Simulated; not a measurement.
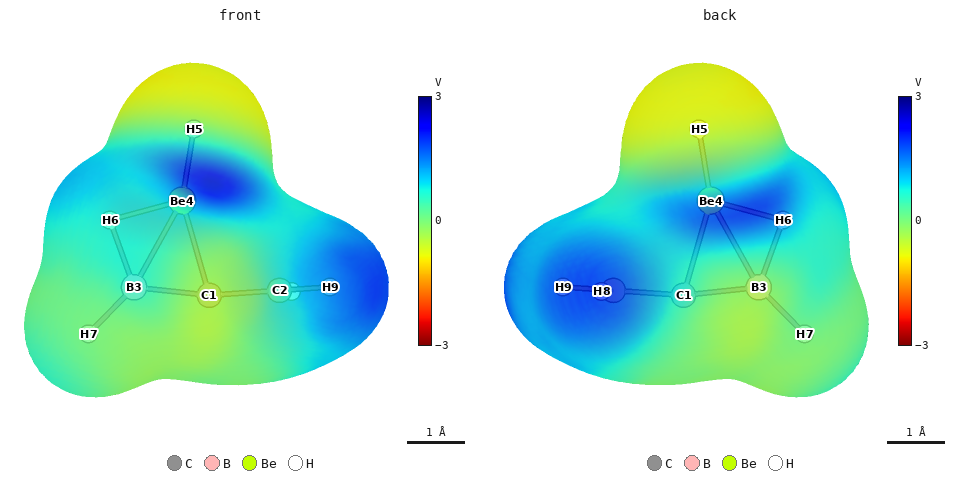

Figure 1: C₂H₅BBe. The electrostatic potential painted on the density surface at 0.004 e/bohr³, seen from the front and from behind; the colour scale runs from red (negative) to blue (positive).

Geometry: B3LYP-D3(BJ)/def2-SVP.

Theory: isolated molecule in a Gaussian basis; Kohn-Sham density functional theory, functional PBE0.

```xyz
9

C    -0.6609    0.4702    1.3784
C     0.5923    0.6386    1.7925
B    -2.0619    0.3148    1.1583
Be   -1.4866    0.9041    2.8491
H    -1.5237    1.3084    4.1147
H    -2.7855    0.4349    2.1795
H    -2.6873    0.1188    0.1552
H     1.0766    1.6255    1.8260
H     1.2257   -0.2090    2.0946
```

**Describe the electrostatic potential map.**

The most negative region (about −0.9 V) lies over H5, the most positive (about +2.2 V) over Be4.

**How polar is the molecule by this calculation?**

Its dipole moment is 1.62 D.

The run behind this (9 atoms in its input) took 5.4 s of wall time on one thread of Arm Neoverse V2. The command was `dft run input.yaml --threads 1 --pin off --max-ram 2610MiB --events-out events.jsonl --progress --plain --runs-dir runs`. The host was shared with other jobs. The program was a development build.
